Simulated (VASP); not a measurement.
# 2H-WSe2 monolayer and its bilayer, part 6 of 9

Aim: relax 2H-WSe2 monolayer, place its levels against the vacuum, then find how two sheets stack and bind.

VASP 6.6.1, plane waves and PAW; the level of theory is named at each step.

So far. Step 6 (The slab in a field, field 0.1): Energy at zero smearing: -81.29653 eV.

### 8. A rigid stacking

This step: r2SCAN with rVV10, no spin polarisation; plane waves and PAW (W, Se) (VASP 6.6.1).

System of this step: bilayer of 2H-WSe2 monolayer. The cell holds 6 atoms: 2 W and 4 Se. Cell: a = 3.295 Å, b = 3.295 Å, c = 26.756 Å, α = 90.0°, β = 90.0°, γ = 120.0°. upper sheet same orientation, shifted by (0.00, 0.00). Vacuum lies along c.

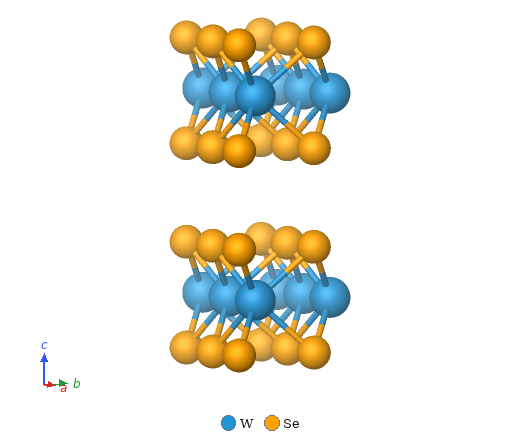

The cell of this step (tungsten blue, selenium orange). 3×2×1 cells are drawn.

Two rigid sheets are set at a typed distance in several high-symmetry stackings, to find where to start. The upper sheet is shifted or turned in the plane and never flipped over.

INCAR

```
SYSTEM = WSe2
PREC = Normal
ENCUT = 350
EDIFF = 1E-05
NELM = 120
ISMEAR = 0
SIGMA = 0.03
LREAL = .FALSE.
ALGO = Normal
METAGGA = R2SCAN
LUSE_VDW = .TRUE.
IVDW_NL = 2
BPARAM = 11.95
CPARAM = 0.0093
LASPH = .TRUE.
NBANDS = 24
LORBIT = 11
LWAVE = .FALSE.
LCHARG = .FALSE.
KPAR = 4
IDIPOL = 3
LDIPOL = .TRUE.
DIPOL = 0.5 0.5 0.5
```

POSCAR

```
WSe2
1.0
    3.2949711325      0.0000000000      0.0000000000
   -1.6474855662      2.8535287055      0.0000000000
    0.0000000000      0.0000000000     26.7564902800
W Se
2 4
Direct
    0.3333333300      0.6666666700      0.3798750300
    0.3333333300      0.6666666700      0.6201249700
    0.6666666700      0.3333333300      0.3176799300
    0.6666666700      0.3333333300      0.4420701300
    0.6666666700      0.3333333300      0.5579298700
    0.6666666700      0.3333333300      0.6823200700
```

KPOINTS

```
Automatic mesh
0
Gamma
12 12 1
0 0 0
```

The projector-augmented-wave data sets are W and Se (PBE family, release 64).

Launch:

```bash
> mpirun -np 4 vasp_std
```

Output:

```text
[banner, memory and clock lines left out]
running    4 mpi-ranks, on    1 nodes
 distrk:  each k-point on    1 cores,    4 groups
 distr:  one band on    1 cores,    1 groups

 POSCAR found type information on POSCAR W Se
 POSCAR found :  2 types and       6 ions
 [... a notice as in an earlier step ...]

 [... a notice as in an earlier step ...]

 LDA part: xc-table for (None), standard interpolation
 POSCAR, INCAR and KPOINTS ok, starting setup
 FFT: planning ... GRIDC
 FFT: planning ... GRID_SOFT
 FFT: planning ... GRID
 WAVECAR not read
 entering main loop
       N       E                     dE             d eps       ncg     rms          rms(c)
Total rVV10 correction in eV:      0.9078833    50.8315540
Total rVV10 correction in eV:      0.9078833    50.8315540
Total rVV10 correction in eV:      0.9078833    50.8315540
Total rVV10 correction in eV:      0.9078833    50.8315540
DAV:   1     0.937313257028E+02    0.93731E+02   -0.11399E+04   912   0.882E+02
DAV:   2    -0.145067581725E+03   -0.23880E+03   -0.23168E+03  1344   0.211E+02
DAV:   3    -0.167282542722E+03   -0.22215E+02   -0.22045E+02  1200   0.731E+01
DAV:   4    -0.167784342299E+03   -0.50180E+00   -0.49947E+00  1320   0.122E+01
DAV:   5    -0.167795947951E+03   -0.11606E-01   -0.11599E-01  1200   0.168E+00    0.297E+01
Total rVV10 correction in eV:      0.9096973    50.8321461
Total rVV10 correction in eV:      0.9096973    50.8321461
Total rVV10 correction in eV:      0.9096973    50.8321461
Total rVV10 correction in eV:      0.9096973    50.8321461
DAV:   6    -0.162799400868E+03    0.49965E+01   -0.10055E+01  1288   0.157E+01    0.128E+01
Total rVV10 correction in eV:      0.9041242    50.8338154
Total rVV10 correction in eV:      0.9041242    50.8338154
Total rVV10 correction in eV:      0.9041242    50.8338154
Total rVV10 correction in eV:      0.9041242    50.8338154
DAV:   7    -0.162717237725E+03    0.82163E-01   -0.51344E+00  1240   0.130E+01    0.887E+00
Total rVV10 correction in eV:      0.9106991    50.8335472
Total rVV10 correction in eV:      0.9106991    50.8335472
Total rVV10 correction in eV:      0.9106991    50.8335472
Total rVV10 correction in eV:      0.9106991    50.8335472
DAV:   8    -0.162481122972E+03    0.23611E+00   -0.77619E-01  1280   0.562E+00    0.978E-01
Total rVV10 correction in eV:      0.9146550    50.8331331
Total rVV10 correction in eV:      0.9146550    50.8331331
Total rVV10 correction in eV:      0.9146550    50.8331331
Total rVV10 correction in eV:      0.9146550    50.8331331
DAV:   9    -0.162489583579E+03   -0.84606E-02   -0.79535E-02  1168   0.159E+00    0.900E-01
Total rVV10 correction in eV:      0.9185388    50.8329310
Total rVV10 correction in eV:      0.9185388    50.8329310
Total rVV10 correction in eV:      0.9185388    50.8329310
Total rVV10 correction in eV:      0.9185388    50.8329310
DAV:  10    -0.162492721565E+03   -0.31380E-02   -0.12135E-02  1144   0.616E-01    0.380E-01
Total rVV10 correction in eV:      0.9194092    50.8326881
Total rVV10 correction in eV:      0.9194092    50.8326881
Total rVV10 correction in eV:      0.9194092    50.8326881
Total rVV10 correction in eV:      0.9194092    50.8326881
DAV:  11    -0.162493482239E+03   -0.76067E-03   -0.69079E-04  1224   0.151E-01    0.423E-01
Total rVV10 correction in eV:      0.9210047    50.8323595
Total rVV10 correction in eV:      0.9210047    50.8323595
Total rVV10 correction in eV:      0.9210047    50.8323595
Total rVV10 correction in eV:      0.9210047    50.8323595
DAV:  12    -0.162494286967E+03   -0.80473E-03   -0.78707E-04  1112   0.163E-01    0.225E-02
Total rVV10 correction in eV:      0.9213058    50.8321966
Total rVV10 correction in eV:      0.9213058    50.8321966
Total rVV10 correction in eV:      0.9213058    50.8321966
Total rVV10 correction in eV:      0.9213058    50.8321966
DAV:  13    -0.162494490981E+03   -0.20401E-03   -0.57059E-05  1144   0.480E-02    0.277E-02
Total rVV10 correction in eV:      0.9220927    50.8318467
Total rVV10 correction in eV:      0.9220927    50.8318467
Total rVV10 correction in eV:      0.9220927    50.8318467
Total rVV10 correction in eV:      0.9220927    50.8318467
DAV:  14    -0.162495005316E+03   -0.51433E-03   -0.16153E-04  1112   0.709E-02    0.155E-02
Total rVV10 correction in eV:      0.9225694    50.8316226
Total rVV10 correction in eV:      0.9225694    50.8316226
Total rVV10 correction in eV:      0.9225694    50.8316226
Total rVV10 correction in eV:      0.9225694    50.8316226
DAV:  15    -0.162495346301E+03   -0.34099E-03   -0.90613E-05  1088   0.551E-02    0.214E-02
Total rVV10 correction in eV:      0.9226923    50.8315594
Total rVV10 correction in eV:      0.9226923    50.8315594
Total rVV10 correction in eV:      0.9226923    50.8315594
Total rVV10 correction in eV:      0.9226923    50.8315594
DAV:  16    -0.162495462765E+03   -0.11646E-03   -0.28639E-05   872   0.340E-02    0.844E-03
Total rVV10 correction in eV:      0.9228078    50.8315534
Total rVV10 correction in eV:      0.9228078    50.8315534
Total rVV10 correction in eV:      0.9228078    50.8315534
Total rVV10 correction in eV:      0.9228078    50.8315534
DAV:  17    -0.162495561546E+03   -0.98781E-04   -0.33937E-05   920   0.275E-02    0.252E-03
Total rVV10 correction in eV:      0.9227928    50.8315625
Total rVV10 correction in eV:      0.9227928    50.8315625
Total rVV10 correction in eV:      0.9227928    50.8315625
Total rVV10 correction in eV:      0.9227928    50.8315625
DAV:  18    -0.162495604849E+03   -0.43303E-04   -0.34259E-05   880   0.221E-02    0.506E-03
Total rVV10 correction in eV:      0.9227853    50.8315771
Total rVV10 correction in eV:      0.9227853    50.8315771
Total rVV10 correction in eV:      0.9227853    50.8315771
Total rVV10 correction in eV:      0.9227853    50.8315771
DAV:  19    -0.162495623317E+03   -0.18468E-04   -0.19335E-06   776   0.924E-03    0.251E-03
Total rVV10 correction in eV:      0.9227736    50.8315874
Total rVV10 correction in eV:      0.9227736    50.8315874
Total rVV10 correction in eV:      0.9227736    50.8315874
Total rVV10 correction in eV:      0.9227736    50.8315874
DAV:  20    -0.162495646345E+03   -0.23028E-04   -0.14426E-06   688   0.824E-03    0.827E-04
Total rVV10 correction in eV:      0.9227728    50.8315876
Total rVV10 correction in eV:      0.9227728    50.8315876
Total rVV10 correction in eV:      0.9227728    50.8315876
Total rVV10 correction in eV:      0.9227728    50.8315876
DAV:  21    -0.162495658543E+03   -0.12198E-04   -0.86289E-07   696   0.527E-03    0.110E-03
Total rVV10 correction in eV:      0.9227697    50.8315788
Total rVV10 correction in eV:      0.9227697    50.8315788
Total rVV10 correction in eV:      0.9227697    50.8315788
Total rVV10 correction in eV:      0.9227697    50.8315788
DAV:  22    -0.162495666064E+03   -0.75215E-05   -0.59832E-07   688   0.411E-03
Total rVV10 correction in eV:      0.9227696    50.8315754
Total rVV10 correction in eV:      0.9227696    50.8315754
Total rVV10 correction in eV:      0.9227696    50.8315754
Total rVV10 correction in eV:      0.9227696    50.8315754
Total rVV10 correction in eV:      0.9227686    50.8315792
Total rVV10 correction in eV:      0.9227686    50.8315792
Total rVV10 correction in eV:      0.9227686    50.8315792
Total rVV10 correction in eV:      0.9227686    50.8315792
   1 F= -.16249567E+03 E0= -.16249567E+03  d E =-.192874E-16
```

The job ended after 86 s (4 MPI ranks of AMD EPYC 9R45, shared host; peak memory 1.3 GiB; 5.7 min of CPU time).

From OUTCAR (step 8):

```text
   k-points           NKPTS =     19   k-points in BZ     NKDIM =     19   number of bands    NBANDS=     24

   ENCUT  =  350.0 eV  25.72 Ry    5.07 a.u.   5.03  5.03 40.81*2*pi/ulx,y,z

   NELECT =      36.0000    total number of electrons

 E-fermi :   0.0943

 k-point     1 :       0.0000    0.0000    0.0000
  band No.  band energies     occupation
    ...
     14      -1.8221      2.00000
     15      -1.7754      2.00000
     16      -1.7754      2.00000
     17      -0.9929      2.00000
     18      -0.0685      2.00000
     19       2.5428      0.00000
     20       2.5428      0.00000
     21       2.7395      0.00000
     22       2.7395      0.00000
     23       2.8135      0.00000
    ...

  Total        0.1830574      0.1830574      3.2513189      0.0000000      0.0000000      0.0000000
  in kB        1.1658291      1.1658291     20.7065213      0.0000000      0.0000000      0.0000000
  external PRESSURE =       7.6793932 kB  Pullay stress =       0.0000000 kB

 POSITION                                       TOTAL-FORCE (eV/Angst)
 -----------------------------------------------------------------------------------
     -0.00000      1.90235     10.16412        -0.000000     -0.000000     -0.146386
     -0.00000      1.90235     16.59237        -0.000000     -0.000000      0.146386
      1.64749      0.95118      8.50000         0.000000      0.000000     -0.032450
      1.64749      0.95118     11.82825        -0.000000     -0.000000     -0.691349
      1.64749      0.95118     14.92825        -0.000000     -0.000000      0.691349
      1.64749      0.95118     18.25649         0.000000      0.000000      0.032450
 -----------------------------------------------------------------------------------
    total drift:                               -0.000028      0.000016      0.000000

  FREE ENERGIE OF THE ION-ELECTRON SYSTEM (eV)
  ---------------------------------------------------
  free  energy   TOTEN  =      -162.4956660644 eV

  energy  without entropy=     -162.4956660644  energy(sigma->0) =     -162.49566606

 vacuum level on the upper side and lower side of the slab         4.887         4.887

[... 3 parts as in an earlier step ...]

[... 13 further parts left out ...]
```

Numbers from this step:

* electronic cycles: 22
* electrons: 36
* free energy (TOTEN): -162.4957 eV
* Fermi energy: 0.0943 eV
* gap on the k-mesh: 1.199 eV
* least direct gap on the k-mesh: 1.653 eV

Force by atom:

```csv
atom,x (eV/Å),y (eV/Å),z (eV/Å),size
W1,0.000,0.000,-0.146,0.146
W2,0.000,0.000,0.146,0.146
Se3,0.000,0.000,-0.032,0.032
Se4,0.000,0.000,-0.691,0.691
Se5,0.000,0.000,0.691,0.691
Se6,0.000,0.000,0.032,0.032
```

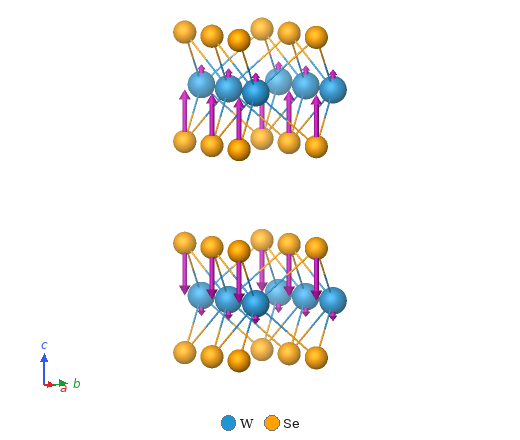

Force as arrows, the longest 0.691 eV/Å. 3×2×1 cells are drawn.

Energy at zero smearing: -162.49567 eV.

### 9. A rigid stacking

INCAR is that of step 8.

POSCAR

```
WSe2
1.0
    3.2949711325      0.0000000000      0.0000000000
   -1.6474855662      2.8535287055      0.0000000000
    0.0000000000      0.0000000000     26.7564902800
W Se
2 4
Direct
    0.3333333300      0.6666666700      0.3798750300
    0.6666666700      0.3333333300      0.6201249700
    0.6666666700      0.3333333300      0.3176799300
    0.6666666700      0.3333333300      0.4420701300
    0.0000000000      1.0000000000      0.5579298700
    0.0000000000      1.0000000000      0.6823200700
```

KPOINTS is that of step 8.

Launch:

```bash
> mpirun -np 4 vasp_std
```

Output:

```text
[... set-up lines as in an earlier step ...]
 entering main loop
       N       E                     dE             d eps       ncg     rms          rms(c)
Total rVV10 correction in eV:      0.9063520    50.8315529
Total rVV10 correction in eV:      0.9063520    50.8315529
Total rVV10 correction in eV:      0.9063520    50.8315529
Total rVV10 correction in eV:      0.9063520    50.8315529
DAV:   1     0.940303449936E+02    0.94030E+02   -0.11396E+04   912   0.882E+02
DAV:   2    -0.145839040780E+03   -0.23987E+03   -0.23398E+03  1416   0.211E+02
DAV:   3    -0.167531528303E+03   -0.21692E+02   -0.21560E+02  1184   0.721E+01
DAV:   4    -0.167999571869E+03   -0.46804E+00   -0.46607E+00  1264   0.119E+01
DAV:   5    -0.168012252057E+03   -0.12680E-01   -0.12670E-01  1192   0.177E+00    0.296E+01
Total rVV10 correction in eV:      0.9069563    50.8322669
Total rVV10 correction in eV:      0.9069563    50.8322669
Total rVV10 correction in eV:      0.9069563    50.8322669
Total rVV10 correction in eV:      0.9069563    50.8322669
[...]
Total rVV10 correction in eV:      0.9171872    50.8315687
DAV:  20    -0.162780094614E+03   -0.12570E-04   -0.89275E-07   616   0.697E-03    0.175E-03
Total rVV10 correction in eV:      0.9171786    50.8315702
Total rVV10 correction in eV:      0.9171786    50.8315702
Total rVV10 correction in eV:      0.9171786    50.8315702
Total rVV10 correction in eV:      0.9171786    50.8315702
DAV:  21    -0.162780110746E+03   -0.16131E-04   -0.99733E-07   664   0.659E-03    0.788E-04
Total rVV10 correction in eV:      0.9171707    50.8315780
Total rVV10 correction in eV:      0.9171707    50.8315780
Total rVV10 correction in eV:      0.9171707    50.8315780
Total rVV10 correction in eV:      0.9171707    50.8315780
DAV:  22    -0.162780111574E+03   -0.82848E-06   -0.35144E-07   536   0.353E-03
Total rVV10 correction in eV:      0.9171662    50.8315714
Total rVV10 correction in eV:      0.9171662    50.8315714
Total rVV10 correction in eV:      0.9171662    50.8315714
Total rVV10 correction in eV:      0.9171662    50.8315714
Total rVV10 correction in eV:      0.9171662    50.8315733
Total rVV10 correction in eV:      0.9171662    50.8315733
Total rVV10 correction in eV:      0.9171662    50.8315733
Total rVV10 correction in eV:      0.9171662    50.8315733
   1 F= -.16278011E+03 E0= -.16278011E+03  d E =-.132752E-17
```

It took 86 s on 4 MPI ranks; peak memory 1.3 GiB; 5.7 min of CPU time.

From OUTCAR (step 9):

```text
  Total        0.2264558      0.2264558      0.3173825      0.0000000      0.0000000      0.0000000
  in kB        1.4422182      1.4422182      2.0212990      0.0000000      0.0000000      0.0000000
  external PRESSURE =       1.6352451 kB  Pullay stress =       0.0000000 kB

 POSITION                                       TOTAL-FORCE (eV/Angst)
 -----------------------------------------------------------------------------------
     -0.00000      1.90235     10.16412        -0.000000      0.000000     -0.007065
      1.64749      0.95118     16.59237        -0.000000      0.000000      0.039557
      1.64749      0.95118      8.50000         0.000000     -0.000000     -0.022154
      1.64749      0.95118     11.82825         0.000000     -0.000000     -0.061216
      0.00000      0.00000     14.92825        -0.000000      0.000000      0.038787
      0.00000      0.00000     18.25649        -0.000000      0.000000      0.012092
 -----------------------------------------------------------------------------------
    total drift:                               -0.000010      0.000005      0.001573

  FREE ENERGIE OF THE ION-ELECTRON SYSTEM (eV)
  ---------------------------------------------------
  free  energy   TOTEN  =      -162.7801115740 eV

  energy  without entropy=     -162.7801115740  energy(sigma->0) =     -162.78011157

[... 2 parts as in an earlier step ...]

[... 1 further part left out ...]
[key lines of the parts left out:]
E-fermi :  -0.0631
```

Energy at zero smearing: -162.78011 eV.

### 10. A rigid stacking

INCAR is that of step 9.

POSCAR, as its differences from that of step 9:

```diff
@@ -12,3 +12,3 @@
     0.6666666700      0.3333333300      0.4420701300
-    0.0000000000      1.0000000000      0.5579298700
-    0.0000000000      1.0000000000      0.6823200700
+    0.3333333300      0.6666666700      0.5579298700
+    0.3333333300      0.6666666700      0.6823200700
```

KPOINTS is that of step 9.

Launch:

```bash
> mpirun -np 4 vasp_std
```

Output:

```text
[... set-up lines as in an earlier step ...]
 entering main loop
       N       E                     dE             d eps       ncg     rms          rms(c)
Total rVV10 correction in eV:      0.9063824    50.8315537
Total rVV10 correction in eV:      0.9063824    50.8315537
Total rVV10 correction in eV:      0.9063824    50.8315537
Total rVV10 correction in eV:      0.9063824    50.8315537
DAV:   1     0.944561706272E+02    0.94456E+02   -0.11412E+04   912   0.884E+02
DAV:   2    -0.144780313139E+03   -0.23924E+03   -0.23238E+03  1352   0.210E+02
DAV:   3    -0.167495745799E+03   -0.22715E+02   -0.22560E+02  1192   0.736E+01
DAV:   4    -0.168009128888E+03   -0.51338E+00   -0.51089E+00  1288   0.125E+01
DAV:   5    -0.168021140235E+03   -0.12011E-01   -0.11999E-01  1176   0.176E+00    0.296E+01
Total rVV10 correction in eV:      0.9067899    50.8322571
Total rVV10 correction in eV:      0.9067899    50.8322571
Total rVV10 correction in eV:      0.9067899    50.8322571
Total rVV10 correction in eV:      0.9067899    50.8322571
[...]
Total rVV10 correction in eV:      0.9166833    50.8315797
DAV:  21    -0.162787064279E+03   -0.20770E-04   -0.81868E-07   656   0.580E-03    0.642E-04
Total rVV10 correction in eV:      0.9166795    50.8315799
Total rVV10 correction in eV:      0.9166795    50.8315799
Total rVV10 correction in eV:      0.9166795    50.8315799
Total rVV10 correction in eV:      0.9166795    50.8315799
DAV:  22    -0.162787076935E+03   -0.12657E-04   -0.10887E-06   688   0.746E-03    0.942E-04
Total rVV10 correction in eV:      0.9166793    50.8315743
Total rVV10 correction in eV:      0.9166793    50.8315743
Total rVV10 correction in eV:      0.9166793    50.8315743
Total rVV10 correction in eV:      0.9166793    50.8315743
DAV:  23    -0.162787074523E+03    0.24127E-05   -0.40324E-07   552   0.580E-03
Total rVV10 correction in eV:      0.9166791    50.8315720
Total rVV10 correction in eV:      0.9166791    50.8315720
Total rVV10 correction in eV:      0.9166791    50.8315720
Total rVV10 correction in eV:      0.9166791    50.8315720
Total rVV10 correction in eV:      0.9166786    50.8315737
Total rVV10 correction in eV:      0.9166786    50.8315737
Total rVV10 correction in eV:      0.9166786    50.8315737
Total rVV10 correction in eV:      0.9166786    50.8315737
   1 F= -.16278707E+03 E0= -.16278707E+03  d E =-.104342E-19
```

The job ended after 91 s (4 MPI ranks; peak memory 1.3 GiB; 6 min of CPU time).

From OUTCAR (step 10):

```text
  Total        0.1384785      0.1384785      0.3667171      0.0000000      0.0000000     -0.0000000
  in kB        0.8819212      0.8819212      2.3354942      0.0000000      0.0000000     -0.0000000
  external PRESSURE =       1.3664455 kB  Pullay stress =       0.0000000 kB

 POSITION                                       TOTAL-FORCE (eV/Angst)
 -----------------------------------------------------------------------------------
     -0.00000      1.90235     10.16412         0.000000     -0.000000     -0.041823
      1.64749      0.95118     16.59237        -0.000000      0.000000      0.041823
      1.64749      0.95118      8.50000         0.000000     -0.000000     -0.014214
      1.64749      0.95118     11.82825         0.000000      0.000000     -0.034461
     -0.00000      1.90235     14.92825        -0.000000     -0.000000      0.034461
     -0.00000      1.90235     18.25649        -0.000000      0.000000      0.014214
 -----------------------------------------------------------------------------------
    total drift:                               -0.000000     -0.000000      0.000000

  FREE ENERGIE OF THE ION-ELECTRON SYSTEM (eV)
  ---------------------------------------------------
  free  energy   TOTEN  =      -162.7870745228 eV

  energy  without entropy=     -162.7870745228  energy(sigma->0) =     -162.78707452

[... 2 parts as in an earlier step ...]

[... 1 further part left out ...]
[key lines of the parts left out:]
E-fermi :  -0.0625
```

Energy at zero smearing: -162.78707 eV.

[end of part 6 of 9]

[Lines on the potential files, build, host, timing and source positions are cut from VASP's logs without a mark.]

[Logs are printed without paths, hosts, clocks, repeated set-up lines and the standing remarks that a program may print on its own settings, such as how far it seeks lower states.]

[Hosts, paths, dates, database ids (printed as entryN), source tags and the programs' standing remarks are cut or masked in the printed files.]

[Runs that stopped without an error message from VASP are left out.]

[In band tables of VASP the shares of atoms and orbitals are scaled to a sum of 1 inside the atoms' spheres.]
